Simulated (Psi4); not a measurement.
**UB97-3c/def2-mTZVP (density fitting, scan variable a3) run of H3O2Si (SMILES [O][SiH2]O)**

Aim: the energy along one coordinate of H3O2Si. 

Program for the calculation: Psi4 1.11.

### 1 The system as given

H3O2Si has 6 atoms, charge 0, and is taken as a doublet. As SMILES, `[O][SiH2]O`. The shape is that of a PBE0-D4/def2-TZVP optimisation.

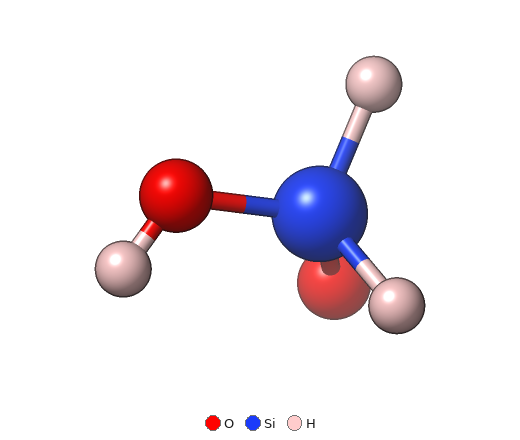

The structure, seen from a chosen angle (oxygen red, silicon blue, hydrogen pink).

### 2 The energy along one coordinate at UB97-3c/def2-mTZVP (density fitting, scan variable a3)

Contents of h3o2si.dat:

```
memory 1.6 GB

molecule mol {
  0 2
  O
  Si 1 R2
  O 2 R3 1 A3
  H 2 R4 3 A4 1 D4
  H 2 R5 4 A5 1 D5
  H 3 R6 2 A6 5 D6

  R2 = 1.647442
  R3 = 1.63214
  A3 = 117.21792
  R4 = 1.49439
  A4 = 112.70711
  D4 = -112.99337
  R5 = 1.478845
  A5 = 113.81224
  D5 = -116.41695
  R6 = 0.95853
  A6 = 119.0274
  D6 = 179.93881
  symmetry c1
}

set reference uks

values = [87.2, 102.2, 117.2, 132.2, 147.2]
energies = []
for x in values:
    mol.A3 = x
    energies.append(energy("b97-3c"))
    clean()

print_out('        A3   E / Eh          dE / kcal/mol\n')
for x, en in zip(values, energies):
    print_out(f'  {x:8.3f}   {en:14.8f}  {(en - min(energies)) * 627.509474:10.3f}\n')
```

The run is started by

```bash
psi4 -i h3o2si.dat -o h3o2si.out -n 1
```

h3o2si.out:

```text
Psi4 1.11 release

Molecule: Setting geometry variable A3 to 87.200000

   => Loading Basis Set <=

    Name: DEF2-MTZVP
    Role: ORBITAL
    Keyword: BASIS

   => B973C: Empirical Dispersion <=

        s6 =       1.000000
        s8 =       1.500000
        a1 =       0.370000
        a2 =       4.100000
        s9 =       1.000000

         ---------------------------------------------------------
                                   SCF
                              UKS Reference
                        1 Threads,   1525 MiB Core
         ---------------------------------------------------------

  ==> Geometry <==

    Molecular point group: c1
    Full point group: C1

    Geometry (in Angstrom), charge = 0, multiplicity = 2:

[... 142 lines left out ...]
   @DF-UKS iter   7:  -441.59351423605034   -3.98873e-04   1.53421e-04 ADIIS/DIIS
[... 100 lines left out ...]
 Dipole Y            :         -0.7267540            0.5149300           -0.2118240
[... 109 lines left out ...]
   @DF-UKS iter  19:  -441.60688347751312   -1.73281e-06   1.16862e-05 DIIS
[... 150 lines left out ...]
   @DF-UKS iter   1:  -441.19559754026932   -1.08493e-01   1.33120e-02 ADIIS/DIIS
[... 40 lines left out ...]
    Two-Electron Energy =                 317.4053517999693668
[... 134 lines left out ...]
   @Spin Contamination Metric:   6.286066448E-03
[... 142 lines left out ...]
   @DF-UKS iter   4:  -441.46935903470717   -7.16831e-02   6.79826e-03 ADIIS/DIIS
[... 77 lines left out ...]
    Total Energy =                       -441.5942142500202863
[... 14 lines left out ...]
Properties computed using the SCF density matrix

 Multipole Moments:

 ------------------------------------------------------------------------------------
     Multipole            Electronic (a.u.)      Nuclear  (a.u.)        Total (a.u.)
 ------------------------------------------------------------------------------------

 L = 1.  Multiply by 2.5417464519 to convert [e a0] to [Debye]
 Dipole X            :         -0.3170654            0.7221509            0.4050856
 Dipole Y            :         -1.1380529            0.5584351           -0.5796177
 Dipole Z            :         -1.2530491            1.9195480            0.6664989
 Magnitude           :                                                    0.9717365

 ------------------------------------------------------------------------------------

	total time  =          4 seconds =       0.07 minutes
        A3   E / Eh          dE / kcal/mol
    87.200    -441.59375565      14.947
   102.200    -441.60688405       6.709
   117.200    -441.61757483       0.000
   132.200    -441.61293135       2.914
   147.200    -441.59421425      14.659

    Psi4 run time: 0:00:23.32

[set-up sections that repeat, and orbital energies of the middle runs, are left out above]
```

Run time: 24 s. Hardware: 1 thread of Intel Xeon 6975P-C (Granite Rapids), shared host; peak memory 0.57 GiB.

The scan, from its lowest point:

```csv
O3–Si2–O1 (°),energy (kJ/mol)
87.200,62.5
102.200,28.1
117.200,0.0
132.200,12.2
147.200,61.3
```

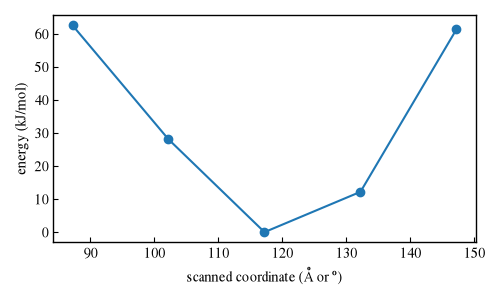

Energy along the scan.
